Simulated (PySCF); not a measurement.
## NMR shielding calculation of C₃H₁₃F₃OSi₅

- system: C₃H₁₃F₃OSi₅, SMILES CO[Si@@H]1[Si@](C)(F)[Si@@H](F)[SiH2][Si@@]1(C)F
- method: GIAO PBE/def2-SVP NMR shielding, non-relativistic, gas phase (PySCF 2.14.0)

The geometry comes from this level: GFN2-xTB. Figures and captions count atoms from 1; the log counts them from 0 in places.

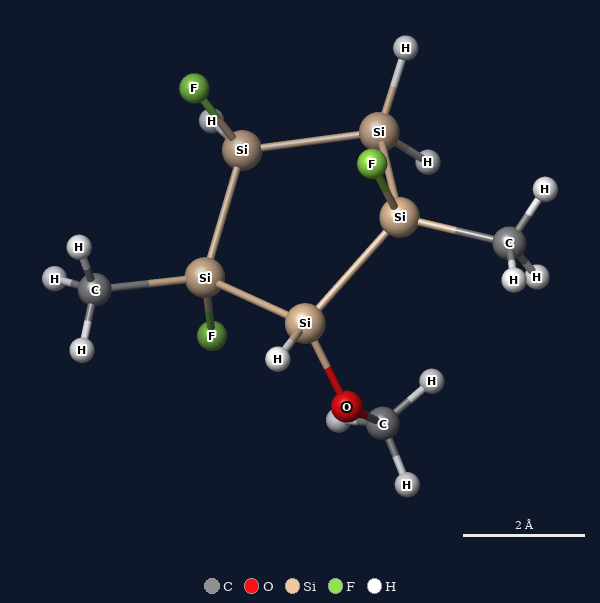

The structure (ball-and-stick view, seen at a tilt). Bond lengths as drawn: C–H 1.09 Å, C–O 1.39 Å, C–Si 1.90 to 1.91 Å, F–Si 1.64 to 1.65 Å, H–Si 1.47 to 1.48 Å, O–Si 1.63 Å and Si–Si 2.34 to 2.37 Å.

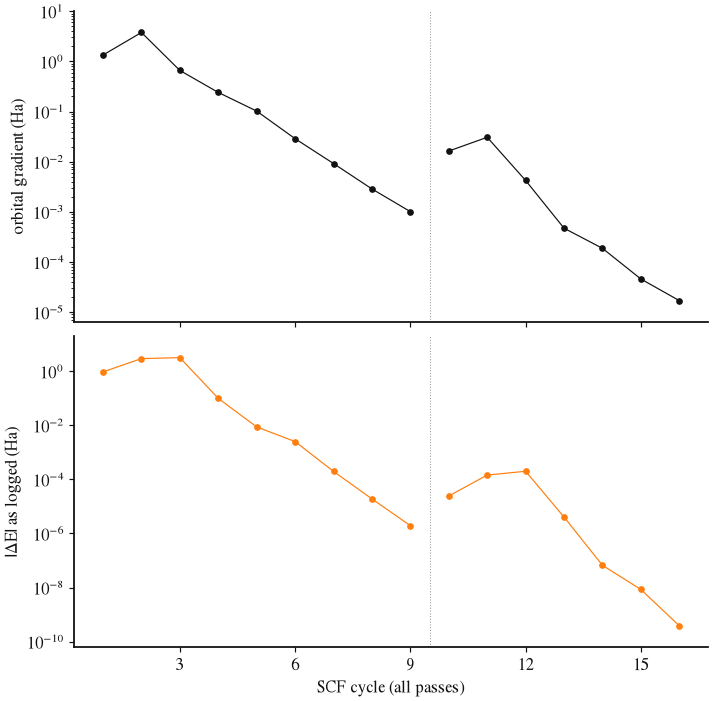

Convergence of the self-consistent field: orbital gradient and size of the energy change against the SCF cycle. The dotted line marks the change from a coarse to the final integration grid. The first 9 cycles use a coarse grid, the final grid takes over at cycle 10, and the field converges after 16 cycles in all.

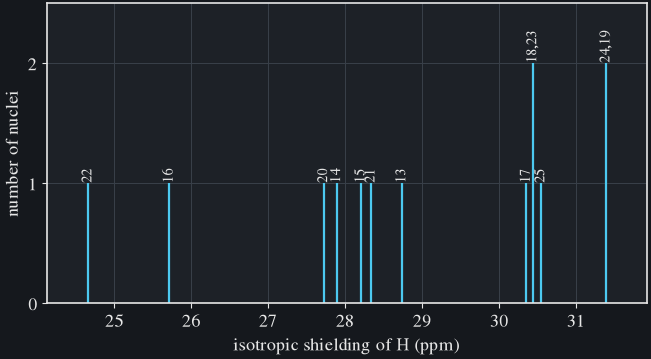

Isotropic shieldings of the hydrogen nuclei in this fixed geometry, labelled by atom number; shielding grows to the right, so chemical shift grows to the left. The least shielded is H22 (24.7 ppm), the most shielded H19 (31.4 ppm).

These pictures come from the run below.

Input
```
{"job": {"xc": "PBE", "basis": "def2-SVP", "kind": "nmr", "pop": false}, "charge": 0, "multiplicity": 1}
C     -0.816847     2.780017    -0.326429
O     -0.248657     2.266384     0.833381
Si     0.310135     0.765143     1.154078
Si    -1.416247    -0.821917     0.956078
C     -3.182791    -0.283662     1.436343
F     -1.043208    -1.930323     2.107546
Si    -1.222229    -1.968589    -1.096289
Si     1.063185    -1.812745    -1.584442
F      1.759066    -3.044642    -0.765023
Si     1.886869     0.080161    -0.470826
C      3.723528     0.032761     0.031008
F      1.854304     1.239909    -1.646370
H     -1.693188     2.197704    -0.626911
H     -0.094669     2.773841    -1.145031
H     -1.122719     3.808058    -0.129021
H      0.823642     1.117726     2.481148
H     -3.196987     0.190679     2.414881
H     -3.860110    -1.133464     1.475795
H     -3.588096     0.427301     0.722005
H     -1.792259    -3.322116    -1.145006
H     -1.981868    -1.236507    -2.129795
H      1.518627    -2.155215    -2.936448
H      4.030581     0.943659     0.539656
H      3.915660    -0.801419     0.698604
H      4.363344    -0.088596    -0.839797
```

The first line tells a small driver script what to run in PySCF; the rest is the geometry in Å.

Launch command:
```bash
OMP_NUM_THREADS=1 python <driver script> task.json out
```

What the program printed
```
coarse grid: 23784 points
cycle   1  E = -1941.7613071763  dE =  9.513e-01  |g| = 1.341e+00  |ddm| = 5.093e+00
cycle   2  E = -1938.8132312340  dE =  2.948e+00  |g| = 3.779e+00  |ddm| = 6.072e+00
cycle   3  E = -1942.0108987462  dE = -3.198e+00  |g| = 6.604e-01  |ddm| = 5.252e+00
cycle   4  E = -1942.1100712890  dE = -9.917e-02  |g| = 2.405e-01  |ddm| = 1.064e+00
cycle   5  E = -1942.1188192915  dE = -8.748e-03  |g| = 1.021e-01  |ddm| = 3.152e-01
cycle   6  E = -1942.1213261328  dE = -2.507e-03  |g| = 2.876e-02  |ddm| = 1.443e-01
cycle   7  E = -1942.1215238804  dE = -1.977e-04  |g| = 9.179e-03  |ddm| = 4.050e-02
cycle   8  E = -1942.1215429137  dE = -1.903e-05  |g| = 2.861e-03  |ddm| = 1.330e-02
cycle   9  E = -1942.1215448591  dE = -1.945e-06  |g| = 1.009e-03  |ddm| = 4.235e-03
final grid: 209112 points
cycle  10  E = -1942.4474010980  dE = -2.443e-05  |g| = 1.630e-02  |ddm| = 4.323e-02
cycle  11  E = -1942.4472564218  dE =  1.447e-04  |g| = 3.069e-02  |ddm| = 3.964e-02
cycle  12  E = -1942.4474564917  dE = -2.001e-04  |g| = 4.224e-03  |ddm| = 2.955e-02
cycle  13  E = -1942.4474605413  dE = -4.050e-06  |g| = 4.711e-04  |ddm| = 5.048e-03
cycle  14  E = -1942.4474606078  dE = -6.646e-08  |g| = 1.871e-04  |ddm| = 9.200e-04
cycle  15  E = -1942.4474606162  dE = -8.464e-09  |g| = 4.574e-05  |ddm| = 2.392e-04
cycle  16  E = -1942.4474606166  dE = -3.847e-10  |g| = 1.696e-05  |ddm| = 7.009e-05
converged SCF energy = -1942.4474606166

GIAO shielding tensors (ppm)
atom      isotropic    diamagn.    paramagn.     s11        s22        s33       span
  0 C      140.734     248.209    -107.475    115.456    117.716    189.031     73.575
  1 O      342.270     393.994     -51.724    286.436    365.354    375.019     88.583
  2 Si     424.855     884.347    -459.491    352.178    402.636    519.752    167.574
  3 Si     336.555     882.320    -545.765    281.682    307.563    420.421    138.739
  4 C      184.579     248.594     -64.015    165.654    192.943    195.141     29.487
  5 F      402.099     464.932     -62.833    314.196    415.341    476.760    162.564
  6 Si     514.887     884.404    -369.517    492.098    519.381    533.181     41.083
  7 Si     364.614     880.356    -515.743    254.622    354.517    484.702    230.080
  8 F      435.302     465.096     -29.794    337.328    470.992    497.587    160.259
  9 Si     347.344     883.401    -536.057    290.056    322.151    429.824    139.767
 10 C      187.915     247.817     -59.901    172.543    194.088    197.115     24.572
 11 F      404.650     468.871     -64.221    335.361    415.687    462.903    127.541
 12 H       28.741      35.042      -6.301     24.920     27.996     33.306      8.386
 13 H       27.893      33.489      -5.596     22.745     28.343     32.591      9.846
 14 H       28.210      28.754      -0.543     24.343     25.629     34.659     10.316
 15 H       25.715      32.254      -6.539     22.752     24.516     29.878      7.126
 16 H       30.359      29.595       0.764     26.289     28.278     36.509     10.221
 17 H       30.438      28.155       2.283     26.519     28.265     36.530     10.011
 18 H       31.401      31.550      -0.149     28.024     29.280     36.898      8.873
 19 H       27.725      30.170      -2.445     24.300     25.069     33.806      9.506
 20 H       28.340      32.494      -4.154     25.487     26.418     33.115      7.627
 21 H       24.661      29.129      -4.468     21.817     23.847     28.320      6.504
 22 H       30.446      29.502       0.944     26.222     28.639     36.478     10.256
 23 H       31.387      30.306       1.081     27.588     29.080     37.492      9.904
 24 H       30.548      27.525       3.023     26.447     28.196     37.000     10.553
```

Key numbers

- outcome: converged
- total energy: −1942.447461 hartree
- HOMO: −5.68 eV
- LUMO: −2.89 eV
- dipole moment: 1.89 D
- isotropic shielding, C: 140.7 to 187.9 ppm
- isotropic shielding, O: 342.3 ppm
- isotropic shielding, Si: 336.6 to 514.9 ppm
- isotropic shielding, F: 402.1 to 435.3 ppm
- isotropic shielding, H: 24.7 to 31.4 ppm
- hardware: 1 CPU thread, shared host
- wall time: 78 s
- peak memory: 1.3 GiB

Hardware used: one thread of Arm Neoverse V2. The machine was shared with other jobs.
